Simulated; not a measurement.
# The potential across W(321)

A slab of W(321) between vacuum on both sides (LDA, 14 × 6 k-points in the plane). The curve is the electrostatic potential energy of an electron, averaged over planes parallel to the surface; zero is the Fermi level.

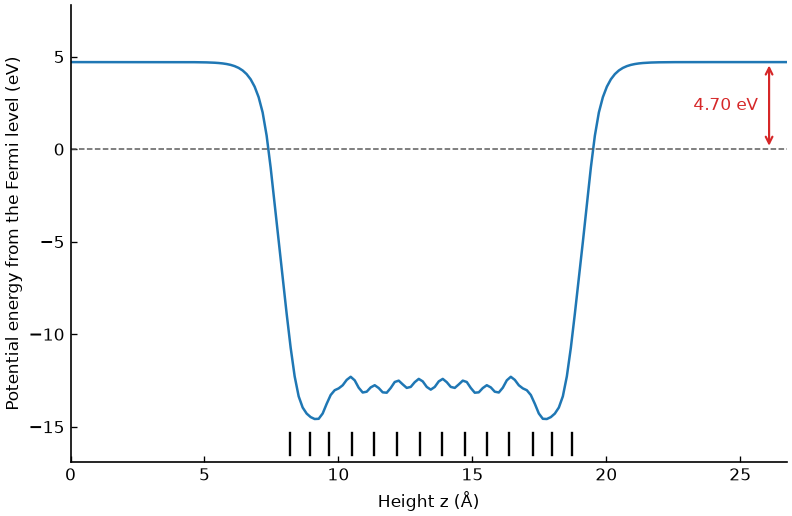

Away from the slab the potential is flat, and its height above the Fermi level is the work function: 4.70 eV on both faces. The ticks at the foot mark the 14 atomic layers, 10.5 Å from the first to the last. Near the atoms the curve depends on how their cores are smoothed; only its flat parts count here.

Values given without a source come from calculations.

Cost of the run (relaxation of atoms, LDA, W, 14 atoms, k-mesh 14×6×1, cutoff 420 eV): 5.4 min of wall time on 8 threads of Arm Neoverse V1, shared host.
